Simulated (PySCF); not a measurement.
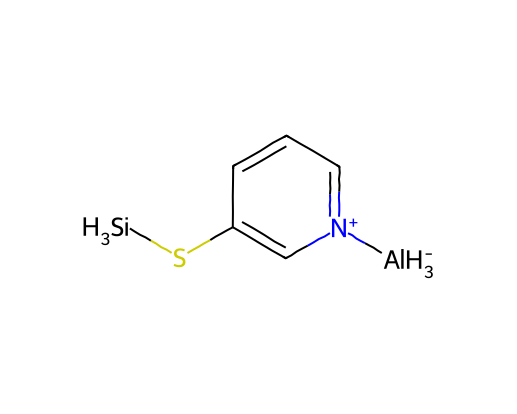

Skeletal drawing of a molecule.

> Give its SMILES.

[AlH3-][n+]1cccc(S[SiH3])c1

> What is the molecular formula?

C5H10AlNSSi.

The parts below concern this one geometry. Atoms keep their numbers from picture to picture. The computed structure is the end point of a GFN2-xTB optimisation. No frequency run is at hand to confirm it as a minimum.

## Shape

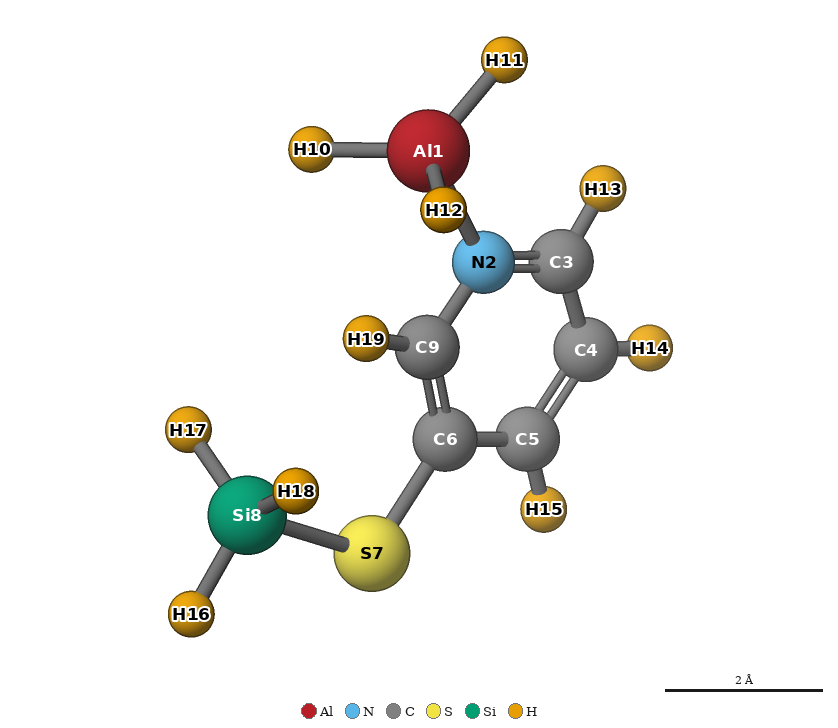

Atoms carry their numbers in the input. No frequency run is at hand to confirm it as a minimum.

Give these bond angles: N2–Al1–H11, N2–C3–H13, N2–C9–C6, N2–C9–H19, C3–N2–C9, C3–C4–H14, C4–C5–C6, C4–C5–H15, C5–C6–S7, C6–C9–H19, S7–C6–C9, S7–Si8–H18.

```
     angle  degrees
N2–Al1–H11     99.2
 N2–C3–H13    115.5
  N2–C9–C6    122.6
 N2–C9–H19    113.9
  C3–N2–C9    120.6
 C3–C4–H14    120.5
  C4–C5–C6    119.5
 C4–C5–H15    121.3
  C5–C6–S7    118.6
 C6–C9–H19    123.6
  S7–C6–C9    124.1
S7–Si8–H18    107.4
```

## Ring current

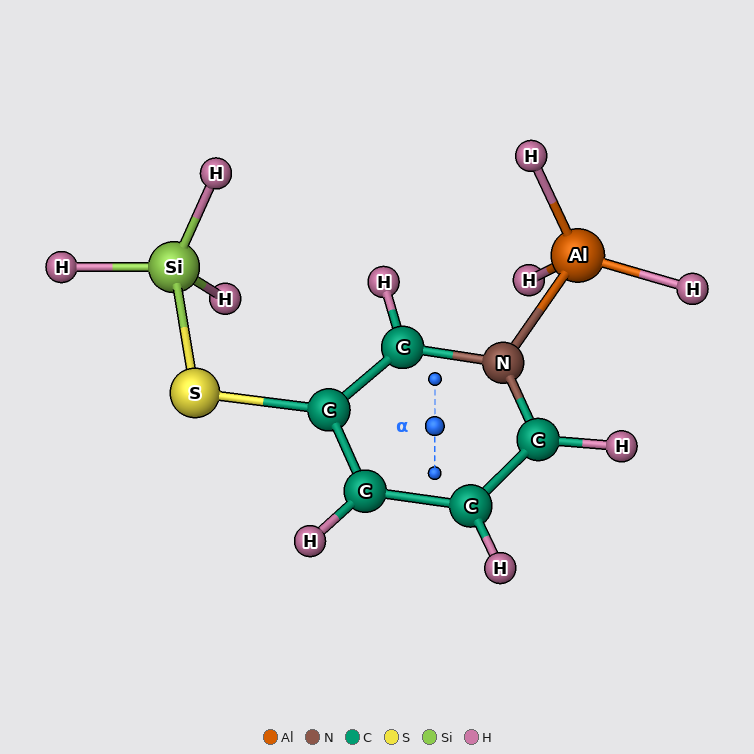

The small points mark where nucleus-independent chemical shifts (NICS) were computed: at the centre of each lettered ring and 1 Å above and below it. No frequency run is at hand to confirm it as a minimum. Level of theory: GIAO PBE0/pcSseg-1 NMR shielding, non-relativistic, gas phase (PySCF 2.14.0).

Give NICS(0), NICS(1) and the out-of-plane component NICS(1)zz for each ring (means of the two sides).

```json
{"ring": "α", "members": "C5N", "NICS(0)": "−7.0", "NICS(1)": "−10.1", "NICS(1)zz": "−24.6"}
```

Values in ppm.

> What do the values say about the ring currents?

Ring α: diatropic, as in an aromatic ring. NICS is one index among several.

## Electronic properties

No frequency run is at hand to confirm it as a minimum. Properties computed with PBE0/pcSseg-1, gas phase (PySCF 2.14.0).

> Give the HOMO energy (Kohn–Sham orbital) at this level.

−7.16 eV.

> Give the dipole moment at this level.

5.40 D.

> Give the LUMO energy (Kohn–Sham orbital) at this level.

−2.10 eV.

## Charges

The questions are on Mulliken charges. No frequency run is at hand to confirm it as a minimum. Method: PBE0/pcSseg-1, gas phase (PySCF 2.14.0).

> Which atom carries the highest charge (most positive or least negative)?

Al1 (0.70 e).

> And the lowest?

N2 (−0.70 e).

Give the Mulliken charges atom by atom.

| atom | value (e) |
| --- | --- |
| Al1 | 0.70 |
| N2 | −0.70 |
| C3 | 0.28 |
| C4 | −0.19 |
| C5 | 0.12 |
| C6 | −0.44 |
| S7 | −0.15 |
| Si8 | 0.44 |
| C9 | 0.40 |
| H10 | −0.28 |
| H11 | −0.30 |
| H12 | −0.28 |
| H13 | 0.13 |
| H14 | 0.12 |
| H15 | 0.11 |
| H16 | −0.04 |
| H17 | −0.03 |
| H18 | −0.03 |
| H19 | 0.15 |

Mulliken values depend strongly on the basis set and can even reverse the polarity of a bond. The geometry is semi-empirical. Around Al, Si such bond lengths and angles can be off by a tenth of an ångström or more and by several degrees, and values that hang on the shape move with them.

The PBE0/pcSseg-1 NMR shielding run behind this (19 atoms in its input) took 45 s (wall time) on one thread (processor not recorded).
